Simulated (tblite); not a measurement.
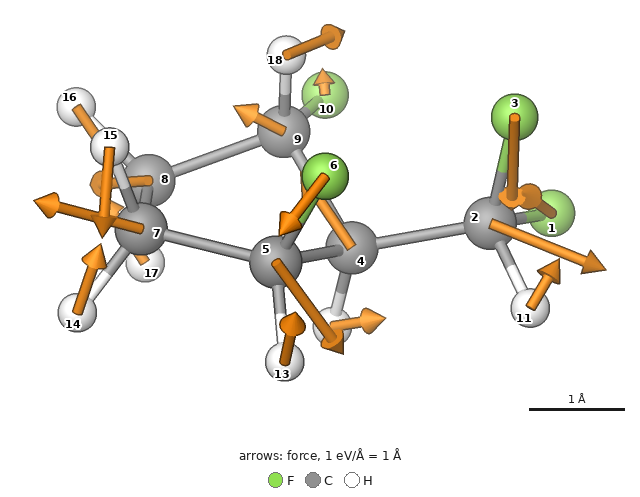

Starting geometry of C6H8F4 with the computed forces as orange arrows. Style: ball-and-stick. Shown from a free direction.

Method: GFN2-xTB geometry optimisation, gas phase (tblite). 

### Is this structure relaxed? If not, where do the atoms go?

It isn't relaxed: the largest force vector, on an F atom, is 1.60 eV/Å. The final displacements have little in common with the starting forces (cosine between the two patterns 0.14). Over 152 geometry steps the energy falls by 0.811 eV. The largest move after the best rigid fit is that of an F atom, 2.01 Å. By element the largest moves are F 2.01 Å, H 1.89 Å, C 0.76 Å. Among the contacts that change: C–F 1.387 → 1.355 Å, C–C 1.495 → 1.527 Å, C–H 1.117 → 1.090 Å, C–F 1.355 → 1.380 Å. Bond angles that change, for instance: C–C–H 105.0° → 113.9°, F–C–H 114.0° → 105.7°, C–C–C 99.2° → 106.5°. Among other motions, torsion angles change about C–C by about 90°, C–C by about 80°, C–C by about 70°.

The GFN2-xTB geometry optimisation behind this (18 atoms in its input) needed 1.1 s of wall time on one thread of Arm Neoverse V1, with a peak memory of 0.18 GiB. The host was shared, so the time is rough.
